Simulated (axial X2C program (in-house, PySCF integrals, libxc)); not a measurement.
## Run report: YCa, relativistic diatomic calculation

YCa, single determinant with Ω = 1/2. Computed at this level: HF, two-component X2C with atomic mean-field Coulomb and Gaunt terms, Y dyall-cv3z, Ca dyall-cv3z (cores contracted) (axial X2C program (in-house, PySCF integrals, libxc)).

### Input file
```
{"zs": [39, 20], "q": 0, "bas": ["dyall-cv3z", "dyall-cv3z"], "levels": ["PBE0", "HF", "LDA"], "cc": true, "r0": 3.34, "thr": -1.0, "nmax": 90, "npts": 10, "nst": 2, "ntry": 6}
```

The line is the task of a batch: nuclear charges, charge, bases, the levels to run, a first guess of the distance and further settings. This report covers HF with spin-orbit coupling. The log is that of the reference distance 3.134 Å.

Hardware: 1 thread of Arm Neoverse V2, 24 GiB of memory available, shared host.

The run was one of a batch that the task file lists, launched with:
```bash
python <driver script> task.json out
```

### Log
```
two-component X2C + atomic mean field  HF
basis functions 266  fitting functions 1078  grid points 5806
iter        total energy     max residual
   1      -4061.149744588     3.85e-01
   2      -4061.182127152     9.19e-03
   3      -4061.187894851     4.58e-02
   4      -4061.190378173     2.44e-02
   5      -4061.191094307     2.37e-03
   6      -4061.191476124     9.27e-03
   7      -4061.191613508     6.37e-03
   8      -4061.191691631     8.04e-04
   9      -4061.191711621     1.32e-03
  10      -4061.191716913     8.07e-04
  11      -4061.191718017     1.06e-04
  12      -4061.191718238     1.06e-04
  13      -4061.191718277     6.45e-05
  14      -4061.191718289     8.68e-06
  15      -4061.191718295     2.68e-05
  16      -4061.191718300     3.10e-05
  17      -4061.191718304     1.45e-05
  18      -4061.191718305     2.97e-06
converged
one-electron -5864.71624742  Coulomb 1817.38039041  exact exchange -143.96201695  xc functional 0.00000000  nuclear repulsion 131.70332627  atomic mean-field constant -1.59717062
correlated 5  virtual 363  natural virtual 90  E(MP2) -0.034372272  MP2 remainder -0.001257015
iter   CCSD correlation   residual
   1     -0.041995043   1.44e-01
   2     -0.050152920   8.52e-02
   3     -0.052545587   3.91e-02
   4     -0.053757488   2.05e-02
   5     -0.053944291   1.21e-02
   6     -0.054141073   6.71e-03
   7     -0.054194499   3.19e-03
   8     -0.054170345   1.43e-03
   9     -0.054176227   6.74e-04
  10     -0.054178908   3.34e-04
  11     -0.054180998   1.37e-04
  12     -0.054180062   7.42e-05
  13     -0.054180363   3.88e-05
  14     -0.054180737   2.04e-05
  15     -0.054180880   9.65e-06
  16     -0.054180764   5.01e-06
  17     -0.054180688   2.08e-06
  18     -0.054180671   8.93e-07
(T) -0.0032561650031978895  T1 0.1083  D1 0.1957  max T2 0.065
```

### The points of the curve

```csv
R (Å),E (hartree),"dipole (D; origin at the first atom, positive when the second is positive)",highest filled (eV),lowest empty (eV)
2.946,−4061.185460,−1.14,−5.16,0.22
3.040,−4061.189382,−1.04,−5.22,0.19
3.134,−4061.191718,−0.91,−5.28,0.16
3.244,−4061.192764,−0.71,−5.36,0.12
3.353,−4061.192328,−0.48,−5.43,0.08
```

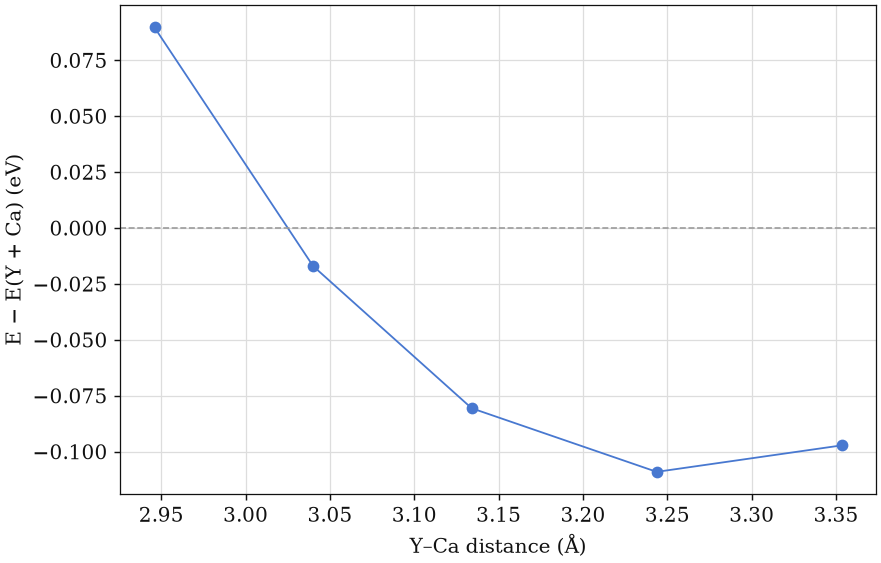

Energy at 5 bond lengths, for one set of occupations held fixed; the line joins the points. The lowest point is at 3.24 Å; the points are too few or too rough near it for spectroscopic constants. The lowest point lies 0.11 eV below Y + Ca.

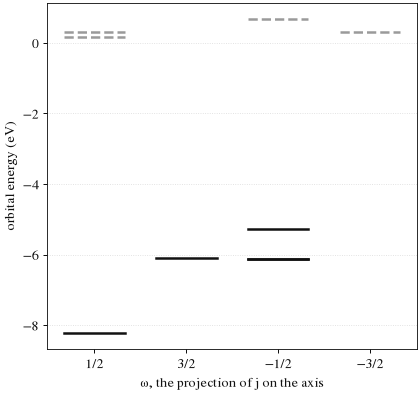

Orbital energies near the frontier at 3.13 Å, filled (solid) and empty (dashed). The highest filled spinor (−1/2; 36 % Ca s, 29 % Ca p) lies at −5.28 eV, the lowest empty one (1/2; 44 % Y p, 26 % Ca p) at 0.16 eV.

### Summary

| quantity | value |
| --- | --- |
| outcome | converged |
| wall time | 15 s |
| peak memory | 0.69 GiB |

### Remarks

Hartree–Fock lacks correlation, so it usually binds too weakly. Caveats: 5 of the 10 points asked for were kept.
